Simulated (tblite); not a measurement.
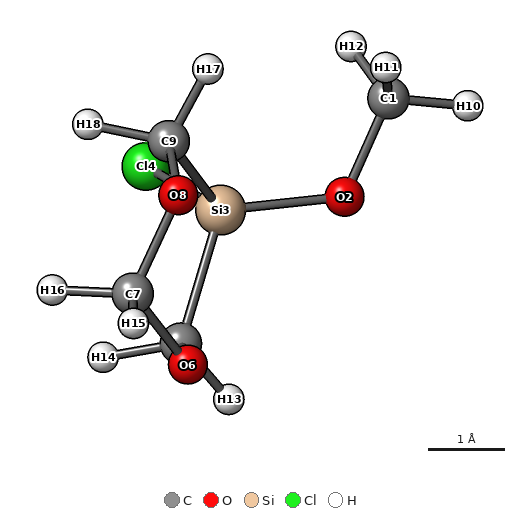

Fig. 1: The structure as given in the input (ball-and-stick view, seen at a tilt; atoms are numbered from 1 in the order of the input).

## Run report: C4H9ClO3Si, geometry relaxation

The run: geometry relaxation of C4H9ClO3Si, SMILES CO[Si]1(Cl)COCOC1. Method and program: GFN2-xTB geometry optimisation, gas phase (tblite 0.8.0).

It belongs to a series of runs on one base structure; here: constitutional isomer.

### What the program printed
```
step      E/eV     max force
  0    -862.18516    1.275
  1    -862.27116    0.636
  2    -862.31303    0.488
  3    -862.34166    0.461
  4    -862.37861    0.454
  5    -862.39961    0.374
  6    -862.41382    0.226
  7    -862.42223    0.208
  8    -862.42974    0.186
  9    -862.43558    0.193
 10    -862.44020    0.190
 11    -862.44442    0.167
 12    -862.44945    0.222
 13    -862.45543    0.252
 14    -862.46092    0.195
 15    -862.46483    0.178
 16    -862.46826    0.154
 17    -862.47207    0.160
 18    -862.47567    0.146
 19    -862.47830    0.117
 20    -862.48004    0.108
 21    -862.48155    0.134
 22    -862.48338    0.155
 23    -862.48548    0.126
 24    -862.48763    0.125
 25    -862.48998    0.138
 26    -862.49279    0.168
 27    -862.49568    0.162
 28    -862.49803    0.103
 29    -862.49959    0.125
 30    -862.50066    0.118
 31    -862.50161    0.088
 32    -862.50254    0.061
 33    -862.50347    0.070
 34    -862.50442    0.090
 35    -862.50532    0.086
 36    -862.50610    0.061
 37    -862.50681    0.057
 38    -862.50748    0.078
 39    -862.50811    0.076
 40    -862.50871    0.047
 41    -862.50926    0.054
 42    -862.50973    0.047
 43    -862.51009    0.056
 44    -862.51034    0.036
 45    -862.51050    0.026
 46    -862.51062    0.029
 47    -862.51073    0.031
 48    -862.51086    0.030
 49    -862.51101    0.028
 50    -862.51121    0.037
 51    -862.51143    0.043
 52    -862.51167    0.046
 53    -862.51190    0.036
 54    -862.51211    0.032
 55    -862.51229    0.033
 56    -862.51243    0.036
 57    -862.51253    0.028
 58    -862.51261    0.020
 59    -862.51268    0.020
 60    -862.51277    0.025
 61    -862.51288    0.030
 62    -862.51300    0.029
 63    -862.51316    0.034
 64    -862.51339    0.043
 65    -862.51370    0.047
 66    -862.51404    0.039
 67    -862.51435    0.039
 68    -862.51459    0.036
 69    -862.51478    0.031
 70    -862.51494    0.030
 71    -862.51507    0.026
 72    -862.51516    0.021
 73    -862.51522    0.015
 74    -862.51527    0.016
 75    -862.51531    0.016
 76    -862.51537    0.018
 77    -862.51546    0.025
 78    -862.51558    0.026
 79    -862.51569    0.024
 80    -862.51577    0.020
 81    -862.51582    0.016
 82    -862.51586    0.015
 83    -862.51589    0.014
 84    -862.51591    0.014
 85    -862.51593    0.011
 86    -862.51595    0.009
```

### Trajectory as extended XYZ (Å, eV, eV/Å), 12 of the 87 frames kept, from step=0 to step=86
```
18
Properties=species:S:1:pos:R:3:forces:R:3 step=0 energy=-862.18516
C     2.5861    0.3418   -1.2965   -0.1970   0.2710  -0.3000
O     1.8045    0.8849   -0.2408   -0.7330  -1.0100   0.2620
Si    0.6872   -0.0801    0.5300    0.1150   0.9280  -0.2520
Cl    1.6900   -1.3138    1.7887   -0.0490  -0.0100  -0.0470
C    -0.6742    0.8829    1.4601   -0.1210   0.7670  -0.2310
O    -1.8227    1.2685    0.6592    0.4460  -1.1610  -0.1000
C    -2.4384    0.1638   -0.0015    0.9640   0.4120  -0.1820
O    -1.6421   -0.3639   -1.0651   -0.0730   0.2520   1.1060
C    -0.4720   -1.0728   -0.6036   -0.4090  -0.3180  -0.2130
H     3.2991    1.1019   -1.6011    0.0700   0.1430   0.0610
H     1.9428    0.1114   -2.1618    0.2280  -0.0300   0.2980
H     3.1311   -0.5490   -0.9824   -0.1040  -0.0100   0.0340
H    -0.2465    1.8027    1.8765   -0.4090   0.0230  -0.1090
H    -1.0322    0.2854    2.2933   -0.0940  -0.1870   0.2620
H    -3.3699    0.5424   -0.4397    0.3350   0.0630  -0.1260
H    -2.7099   -0.6239    0.7319    0.3210   0.0190  -0.0960
H     0.0748   -1.4001   -1.4861   -0.2890  -0.0620  -0.2960
H    -0.8164   -1.9758   -0.0793   -0.0020  -0.0880  -0.0730
18
Properties=species:S:1:pos:R:3:forces:R:3 step=8 energy=-862.42974
C     2.5748    0.3529   -1.3036   -0.0440   0.0320   0.0170
O     1.7323    0.8280   -0.2667   -0.0860  -0.0790  -0.0800
Si    0.6468   -0.0810    0.5253   -0.0810   0.1320  -0.0010
Cl    1.6562   -1.3114    1.7762    0.0320  -0.1250   0.1070
C    -0.6658    0.9212    1.4890    0.0090   0.0040  -0.0480
O    -1.7733    1.2530    0.6587    0.0580  -0.1240  -0.0110
C    -2.3591    0.1698    0.0096   -0.0290   0.0140   0.0100
O    -1.6108   -0.3625   -1.0340   -0.0310   0.0330   0.1100
C    -0.4857   -1.1287   -0.6095   -0.0110  -0.0210  -0.0230
H     3.2783    1.1461   -1.5541   -0.0630   0.0080   0.0490
H     1.9699    0.1027   -2.1772    0.0920   0.0330  -0.0160
H     3.1231   -0.5374   -0.9828   -0.0350   0.0990   0.0170
H    -0.3379    1.8803    1.8882    0.1000  -0.0740   0.0370
H    -1.0220    0.2927    2.3237    0.0280   0.1470  -0.0200
H    -3.2618    0.5704   -0.4577   -0.0740  -0.0240   0.0280
H    -2.6246   -0.6305    0.7397    0.0830   0.1380  -0.0730
H    -0.0144   -1.4226   -1.5460    0.1060  -0.1520  -0.0190
H    -0.8347   -2.0369   -0.0969   -0.0530  -0.0410  -0.0850
18
Properties=species:S:1:pos:R:3:forces:R:3 step=16 energy=-862.46826
C     2.5546    0.3815   -1.3036   -0.0180  -0.0210   0.0390
O     1.6349    0.7983   -0.3127    0.0360   0.0510   0.0030
Si    0.6167   -0.1315    0.5336   -0.0150   0.0810  -0.0570
Cl    1.6251   -1.3512    1.8000    0.0480  -0.0560   0.0380
C    -0.6471    0.9354    1.4886    0.0460  -0.0510  -0.0160
O    -1.7386    1.2759    0.6398    0.0330  -0.1120   0.0330
C    -2.3294    0.1842    0.0073   -0.0230  -0.0230   0.0230
O    -1.5940   -0.3606   -1.0429   -0.0380  -0.0140   0.0630
C    -0.4986   -1.1756   -0.6192   -0.0540  -0.0400   0.0270
H     3.2417    1.2052   -1.5002   -0.0890  -0.0120   0.0640
H     2.0244    0.1182   -2.2209    0.0160   0.0480   0.0220
H     3.1120   -0.4894   -0.9548    0.0550   0.0330  -0.0160
H    -0.2765    1.8820    1.8833    0.0640  -0.0170  -0.1390
H    -1.0195    0.3568    2.3501   -0.0550   0.0180  -0.0690
H    -3.2562    0.5614   -0.4351    0.0410   0.0310  -0.0350
H    -2.5736   -0.6038    0.7526    0.0630   0.0370  -0.0320
H     0.0015   -1.4936   -1.5366   -0.0150   0.0820  -0.0330
H    -0.8863   -2.0869   -0.1477   -0.0960  -0.0360   0.0820
18
Properties=species:S:1:pos:R:3:forces:R:3 step=23 energy=-862.48548
C     2.5441    0.4064   -1.2888    0.0230   0.0150   0.0060
O     1.5859    0.7795   -0.3240    0.0210   0.0130   0.0750
Si    0.6043   -0.1736    0.5348    0.0390  -0.1070  -0.0550
Cl    1.6227   -1.3849    1.8073    0.0290  -0.0100  -0.0230
C    -0.6263    0.9263    1.4708    0.0040   0.0480  -0.0130
O    -1.7101    1.2787    0.6211   -0.0170  -0.0350  -0.0220
C    -2.3188    0.1872    0.0101    0.0200   0.0030  -0.0300
O    -1.5981   -0.3760   -1.0388   -0.0230   0.0360  -0.0160
C    -0.5226   -1.2125   -0.6090   -0.0820  -0.0180  -0.0560
H     3.2013    1.2585   -1.4455    0.0200   0.0560   0.0020
H     2.0560    0.1455   -2.2282   -0.0290   0.0120  -0.0040
H     3.1260   -0.4462   -0.9401    0.0540  -0.0230   0.0120
H    -0.2034    1.8682    1.8111    0.0180   0.0880   0.0050
H    -1.0236    0.3994    2.3486    0.0030  -0.0250   0.0490
H    -3.2412    0.5728   -0.4323   -0.0120  -0.0270   0.0170
H    -2.5409   -0.5949    0.7653   -0.0860   0.0450   0.0040
H    -0.0173   -1.5120   -1.5298   -0.0290  -0.0490  -0.0010
H    -0.9469   -2.1159   -0.1509    0.0490  -0.0220   0.0480
18
Properties=species:S:1:pos:R:3:forces:R:3 step=31 energy=-862.50161
C     2.5563    0.4460   -1.2595    0.0240   0.0040  -0.0120
O     1.5854    0.7449   -0.2858   -0.0030   0.0370   0.0050
Si    0.5959   -0.2369    0.5254    0.0400  -0.0210  -0.0190
Cl    1.6489   -1.4373    1.7845   -0.0680  -0.0150  -0.0540
C    -0.5953    0.9251    1.4435   -0.0450   0.0220  -0.0280
O    -1.6831    1.2770    0.5942   -0.0410  -0.0170  -0.0320
C    -2.3258    0.1927    0.0075    0.0060  -0.0250  -0.0060
O    -1.6285   -0.4058   -1.0388   -0.0080  -0.0160   0.0290
C    -0.5618   -1.2566   -0.6138   -0.0140   0.0080   0.0240
H     3.1701    1.3350   -1.3883    0.0280   0.0240  -0.0170
H     2.0739    0.1918   -2.2036    0.0090   0.0050  -0.0280
H     3.1775   -0.3892   -0.9361    0.0500  -0.0110   0.0010
H    -0.1400    1.8749    1.7227    0.0120  -0.0070   0.0250
H    -0.9934    0.4548    2.3524   -0.0020  -0.0080   0.0380
H    -3.2470    0.5867   -0.4318    0.0360   0.0290  -0.0070
H    -2.5733   -0.5664    0.7766   -0.0110  -0.0120   0.0290
H    -0.0830   -1.5839   -1.5405   -0.0050  -0.0050   0.0520
H    -0.9856   -2.1465   -0.1269   -0.0070   0.0080   0.0020
18
Properties=species:S:1:pos:R:3:forces:R:3 step=39 energy=-862.50811
C     2.5804    0.4704   -1.2568   -0.0100  -0.0130   0.0020
O     1.6003    0.7407   -0.2813   -0.0160  -0.0070  -0.0060
Si    0.5928   -0.2417    0.5099    0.0610  -0.0440   0.0110
Cl    1.6165   -1.4896    1.7461   -0.0270   0.0040  -0.0190
C    -0.5903    0.9264    1.4336   -0.0070   0.0080  -0.0190
O    -1.6820    1.2720    0.5864   -0.0030   0.0130  -0.0200
C    -2.3371    0.1882    0.0113    0.0190   0.0230  -0.0120
O    -1.6510   -0.4303   -1.0308    0.0020  -0.0230   0.0350
C    -0.5819   -1.2733   -0.6004    0.0270   0.0080   0.0120
H     3.1792    1.3723   -1.3809   -0.0280  -0.0070   0.0100
H     2.1013    0.2128   -2.2020    0.0270   0.0110  -0.0270
H     3.2202   -0.3548   -0.9414    0.0180   0.0020   0.0140
H    -0.1249    1.8751    1.7007   -0.0150   0.0150  -0.0020
H    -0.9824    0.4736    2.3542    0.0000  -0.0430   0.0050
H    -3.2428    0.6013   -0.4413   -0.0250  -0.0180   0.0310
H    -2.5991   -0.5571    0.7911   -0.0050   0.0140  -0.0310
H    -0.1066   -1.6224   -1.5200   -0.0220   0.0100  -0.0100
H    -1.0011   -2.1572   -0.0969    0.0040   0.0450   0.0260
18
Properties=species:S:1:pos:R:3:forces:R:3 step=47 energy=-862.51073
C     2.5911    0.4801   -1.2575    0.0040   0.0060   0.0040
O     1.5982    0.7324   -0.2911    0.0020  -0.0030  -0.0030
Si    0.5962   -0.2487    0.5055    0.0200  -0.0190  -0.0150
Cl    1.5974   -1.5226    1.7325    0.0000   0.0300  -0.0090
C    -0.5855    0.9260    1.4248    0.0030  -0.0010  -0.0060
O    -1.6758    1.2734    0.5763   -0.0080   0.0030   0.0060
C    -2.3400    0.1903    0.0118    0.0010   0.0090   0.0030
O    -1.6596   -0.4395   -1.0259   -0.0180  -0.0100   0.0110
C    -0.5888   -1.2777   -0.5919   -0.0070   0.0000  -0.0060
H     3.1729    1.3943   -1.3689    0.0080   0.0000   0.0000
H     2.1305    0.2228   -2.2125    0.0100  -0.0080   0.0090
H     3.2429   -0.3343   -0.9372    0.0020   0.0050   0.0000
H    -0.1238    1.8765    1.6913    0.0030   0.0020   0.0130
H    -0.9766    0.4690    2.3443   -0.0160  -0.0110  -0.0010
H    -3.2487    0.6023   -0.4361   -0.0030   0.0000  -0.0010
H    -2.6065   -0.5479    0.7963    0.0150   0.0020  -0.0020
H    -0.1267   -1.6401   -1.5126   -0.0040  -0.0120   0.0000
H    -1.0058   -2.1499   -0.0673   -0.0120   0.0090  -0.0030
18
Properties=species:S:1:pos:R:3:forces:R:3 step=55 energy=-862.51229
C     2.6086    0.4857   -1.2574   -0.0020   0.0070   0.0030
O     1.6013    0.7322   -0.3039    0.0040  -0.0030  -0.0270
Si    0.5950   -0.2472    0.4881    0.0320  -0.0030   0.0060
Cl    1.5998   -1.5093    1.7232    0.0060   0.0050  -0.0080
C    -0.5857    0.9207    1.4176   -0.0050   0.0010   0.0010
O    -1.6729    1.2780    0.5694   -0.0040  -0.0090  -0.0080
C    -2.3443    0.1942    0.0155   -0.0030  -0.0030  -0.0060
O    -1.6760   -0.4446   -1.0248    0.0110   0.0150   0.0030
C    -0.6025   -1.2801   -0.5925   -0.0060  -0.0030   0.0080
H     3.1814    1.4067   -1.3647   -0.0020  -0.0200  -0.0070
H     2.1617    0.2182   -2.2164    0.0170   0.0050   0.0150
H     3.2663   -0.3207   -0.9274   -0.0150   0.0180   0.0110
H    -0.1265    1.8661    1.7056   -0.0020  -0.0020  -0.0020
H    -0.9845    0.4459    2.3251    0.0010   0.0010   0.0110
H    -3.2578    0.6021   -0.4255   -0.0040   0.0090   0.0010
H    -2.5996   -0.5401    0.8072   -0.0110   0.0010   0.0030
H    -0.1522   -1.6632   -1.5106   -0.0140   0.0060  -0.0010
H    -1.0208   -2.1383   -0.0468   -0.0020  -0.0230  -0.0030
18
Properties=species:S:1:pos:R:3:forces:R:3 step=63 energy=-862.51316
C     2.6201    0.4918   -1.2560   -0.0100   0.0010   0.0040
O     1.5919    0.7336   -0.3241   -0.0060  -0.0040  -0.0090
Si    0.5969   -0.2507    0.4766    0.0030   0.0140   0.0180
Cl    1.6131   -1.5032    1.7126    0.0070   0.0060  -0.0190
C    -0.5828    0.9141    1.4127   -0.0210   0.0210   0.0110
O    -1.6704    1.2780    0.5682   -0.0130   0.0070  -0.0060
C    -2.3492    0.1973    0.0188    0.0000  -0.0030  -0.0040
O    -1.6831   -0.4457   -1.0197   -0.0140  -0.0080  -0.0070
C    -0.6136   -1.2866   -0.5880   -0.0030  -0.0040  -0.0140
H     3.1876    1.4162   -1.3625   -0.0100  -0.0100   0.0170
H     2.1935    0.2153   -2.2213    0.0180  -0.0180   0.0080
H     3.2777   -0.3053   -0.9048   -0.0070   0.0100  -0.0100
H    -0.1263    1.8582    1.7076    0.0220   0.0060  -0.0060
H    -0.9850    0.4372    2.3174    0.0160  -0.0230   0.0190
H    -3.2622    0.6080   -0.4212    0.0070   0.0100  -0.0050
H    -2.6077   -0.5334    0.8128   -0.0060  -0.0050   0.0050
H    -0.1760   -1.6765   -1.5086    0.0200  -0.0010  -0.0180
H    -1.0333   -2.1420   -0.0387   -0.0030   0.0010   0.0170
18
Properties=species:S:1:pos:R:3:forces:R:3 step=70 energy=-862.51494
C     2.6384    0.4981   -1.2506    0.0070  -0.0090   0.0010
O     1.5600    0.7377   -0.3782    0.0030   0.0030  -0.0050
Si    0.5933   -0.2494    0.4521   -0.0180   0.0140   0.0060
Cl    1.6555   -1.4810    1.6696    0.0050  -0.0040  -0.0160
C    -0.5804    0.9049    1.4100    0.0030  -0.0100   0.0030
O    -1.6747    1.2752    0.5767    0.0140   0.0150   0.0060
C    -2.3632    0.2012    0.0256    0.0050   0.0160   0.0040
O    -1.7044   -0.4534   -1.0101   -0.0110   0.0020  -0.0120
C    -0.6332   -1.2959   -0.5842   -0.0090   0.0070   0.0020
H     3.1927    1.4309   -1.3466   -0.0050   0.0090  -0.0020
H     2.2719    0.1890   -2.2303   -0.0120   0.0010   0.0010
H     3.2938   -0.2767   -0.8507    0.0050  -0.0110   0.0190
H    -0.1208    1.8466    1.7117   -0.0160  -0.0240  -0.0070
H    -0.9721    0.4111    2.3118    0.0110   0.0220  -0.0040
H    -3.2657    0.6278   -0.4210   -0.0070  -0.0100   0.0010
H    -2.6392   -0.5214    0.8218    0.0140  -0.0180  -0.0120
H    -0.2103   -1.6970   -1.5077    0.0030   0.0020   0.0070
H    -1.0505   -2.1415   -0.0182    0.0050  -0.0050   0.0080
18
Properties=species:S:1:pos:R:3:forces:R:3 step=78 energy=-862.51558
C     2.6459    0.4993   -1.2453   -0.0080   0.0000   0.0090
O     1.5470    0.7397   -0.3994   -0.0120   0.0100   0.0140
Si    0.5903   -0.2484    0.4408   -0.0210   0.0070   0.0140
Cl    1.6751   -1.4793    1.6390    0.0000  -0.0050  -0.0070
C    -0.5792    0.9023    1.4085    0.0130  -0.0060   0.0020
O    -1.6742    1.2752    0.5771    0.0020  -0.0040   0.0210
C    -2.3668    0.2031    0.0274    0.0050  -0.0050  -0.0040
O    -1.7135   -0.4538   -1.0102    0.0080  -0.0030  -0.0170
C    -0.6438   -1.2977   -0.5835    0.0090   0.0070   0.0030
H     3.1911    1.4375   -1.3403    0.0130   0.0010  -0.0060
H     2.3005    0.1770   -2.2283    0.0060  -0.0120  -0.0010
H     3.2982   -0.2648   -0.8197    0.0040   0.0020  -0.0050
H    -0.1179    1.8429    1.7102   -0.0070  -0.0060  -0.0100
H    -0.9676    0.4106    2.3130    0.0030   0.0090  -0.0240
H    -3.2706    0.6312   -0.4152   -0.0040  -0.0090   0.0030
H    -2.6392   -0.5237    0.8207    0.0000   0.0070   0.0150
H    -0.2240   -1.7064   -1.5051   -0.0090   0.0000   0.0040
H    -1.0599   -2.1383   -0.0081   -0.0010   0.0070  -0.0090
18
Properties=species:S:1:pos:R:3:forces:R:3 step=86 energy=-862.51595
C     2.6462    0.4973   -1.2409    0.0010  -0.0020   0.0000
O     1.5462    0.7485   -0.3987    0.0040  -0.0060  -0.0020
Si    0.5898   -0.2433    0.4387   -0.0070   0.0030   0.0000
Cl    1.6834   -1.4822    1.6208   -0.0050   0.0000   0.0030
C    -0.5806    0.9037    1.4085    0.0040   0.0010   0.0000
O    -1.6785    1.2742    0.5799   -0.0010   0.0020   0.0060
C    -2.3679    0.2011    0.0283   -0.0010  -0.0010   0.0000
O    -1.7134   -0.4495   -1.0124    0.0000  -0.0050  -0.0030
C    -0.6437   -1.2929   -0.5856    0.0040  -0.0010   0.0000
H     3.1956    1.4321   -1.3449    0.0000   0.0030  -0.0030
H     2.3026    0.1645   -2.2213    0.0000  -0.0010   0.0030
H     3.2964   -0.2646   -0.8081   -0.0010   0.0020   0.0060
H    -0.1218    1.8458    1.7080    0.0020  -0.0010  -0.0010
H    -0.9665    0.4114    2.3129    0.0040   0.0020  -0.0080
H    -3.2750    0.6255   -0.4106   -0.0040   0.0000   0.0010
H    -2.6352   -0.5282    0.8213    0.0000  -0.0010   0.0060
H    -0.2255   -1.7054   -1.5059   -0.0020   0.0050  -0.0030
H    -1.0609   -2.1314   -0.0083    0.0020  -0.0010  -0.0040
```

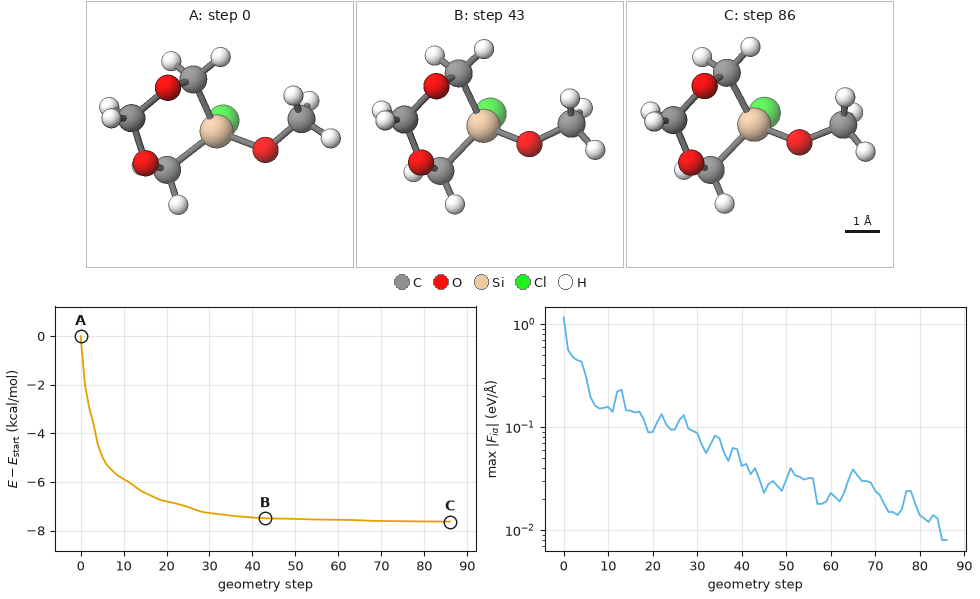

Fig. 2: Frames of the relaxation (ball-and-stick view, seen at a tilt) above the curves, on which the letters mark them (steps are counted from 0).

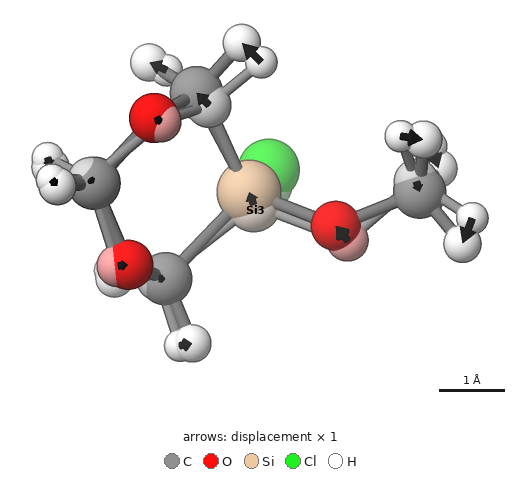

Fig. 3: Start (faint) and end (solid) with the displacements as black arrows, at true length (ball-and-stick view, seen at a tilt). The two geometries are laid on each other by the best rigid fit. After 86 geometry steps the energy has fallen by 7.63 kcal/mol. Largest force component: 1.2 eV/Å at the start, 0.008 eV/Å at the end. The largest moves after the best rigid fit, 0.43 Å, are those of H10 and H17. Largest moves by element: H 0.43 Å, O 0.33 Å, C 0.28 Å, Cl 0.24 Å, Si 0.21 Å. Among the contacts that change: O2–Si3 1.665 → 1.612 Å, C7–O8 1.430 → 1.391 Å, C5–O6 1.452 → 1.425 Å, O8–C9 1.444 → 1.427 Å. Among the angles that change: C1–O2–Si3 119.4° → 131.6°, O2–Si3–C5 114.3° → 105.0°, Si3–C9–O8 115.4° → 108.6°. (Atoms are counted from 1 in the order of the input.)

The run was set up as follows.

### The input
```
{"job": {"kind": "relax", "xc": "GFN2-xTB", "basis": "xTB"}, "charge": 0, "multiplicity": 1}
C      2.586100     0.341800    -1.296500
O      1.804500     0.884900    -0.240800
Si     0.687200    -0.080100     0.530000
Cl     1.690000    -1.313800     1.788700
C     -0.674200     0.882900     1.460100
O     -1.822700     1.268500     0.659200
C     -2.438400     0.163800    -0.001500
O     -1.642100    -0.363900    -1.065100
C     -0.472000    -1.072800    -0.603600
H      3.299100     1.101900    -1.601100
H      1.942800     0.111400    -2.161800
H      3.131100    -0.549000    -0.982400
H     -0.246500     1.802700     1.876500
H     -1.032200     0.285400     2.293300
H     -3.369900     0.542400    -0.439700
H     -2.709900    -0.623900     0.731900
H      0.074800    -1.400100    -1.486100
H     -0.816400    -1.975800    -0.079300
```

The first line tells a small driver script what to run in tblite; the rest is the geometry in Å.

Command:
```bash
OMP_NUM_THREADS=1 python <driver script> task.json out
```

### Key numbers

```tsv
quantity	value
outcome	converged
total energy	−862.5160 eV
hardware	1 CPU thread, shared host
wall time	0.73 s
peak memory	0.18 GiB
```

Hardware used: one thread of Intel Xeon 6975P-C. The machine was shared with other jobs.
